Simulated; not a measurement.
System: BiB₂As (ordered alloy on zincblende lattice), space group P-4m2 (No. 115), 4 atoms in the cell, relaxed with r2SCAN; a = 3.614 Å, c = 5.173 Å (tetragonal axes). Starting point: PBE, built-in PAW set, no spin polarisation, no spin-orbit coupling, 4×4×4 k mesh, 420 eV cutoff, fixed occupations. Many-body step: G0W0 with empty bands 201, screening cutoff 120 eV and frequency treatment contour deformation.

In PBE the smallest gap over these k points is 0.35 eV, with direct gaps of 0.79 eV at Γ, 1.84 eV at R and 3.75 eV at M.

Question: What does G0W0 give?

Answer: Over the k points that were corrected, the smallest gap goes from 0.35 eV in PBE (Γ to M) to 0.75 eV in G0W0 (Γ to M), a change of +0.40 eV. Counted from the valence top, the lowest empty level moves by +0.32 eV at Γ, +0.50 eV at R and +0.40 eV at M; over the 8 points that were corrected the shifts run from +0.32 to +0.56 eV: a spread of 0.24 eV on a mean of 0.43 eV, so one scissor shift doesn't describe this level. Only two empty levels a point were corrected, so a higher one could drop under them. The top filled level also moves against the valence top, by −0.16 eV at M. Down to 4.0 eV under the top, the filled levels drop by about 0.05 eV more for each eV of depth, so the valence band is stretched by about 5 %.

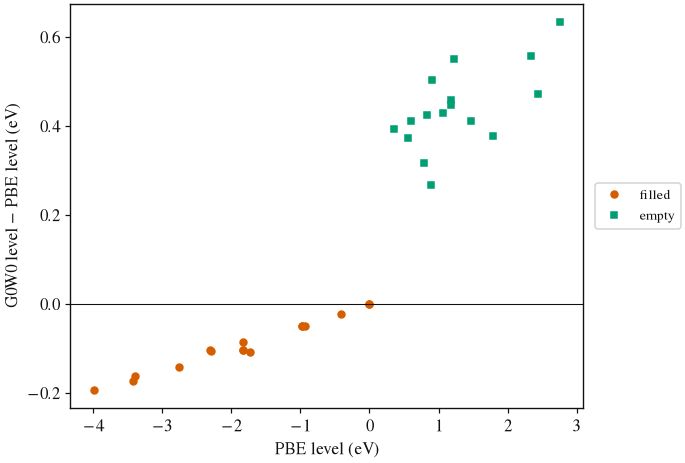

Change of each level from PBE to G0W0 against its PBE energy, both sets counted from their own valence top.

| k point | PBE direct gap (eV) | G0W0 direct gap (eV) |
| --- | --- | --- |
| Γ | 0.79 | 1.11 |
| R | 1.84 | 2.39 |
| M | 3.75 | 4.30 |

The k mesh is coarse (spacing up to 0.43 Å⁻¹), so the values aren't converged. The GW screening of so narrow a gap isn't settled on this k mesh. Spin-orbit coupling is left out, which matters for Bi and As. The cell was built by a generator and needn't be a form met in nature. Bands, cutoffs and mesh are finite, so these values aren't at the basis limit.

Time and hardware: the run behind this (4 atoms in its input) took 9.7 min (wall time) on 2 threads (processor not recorded). The program was a development build.
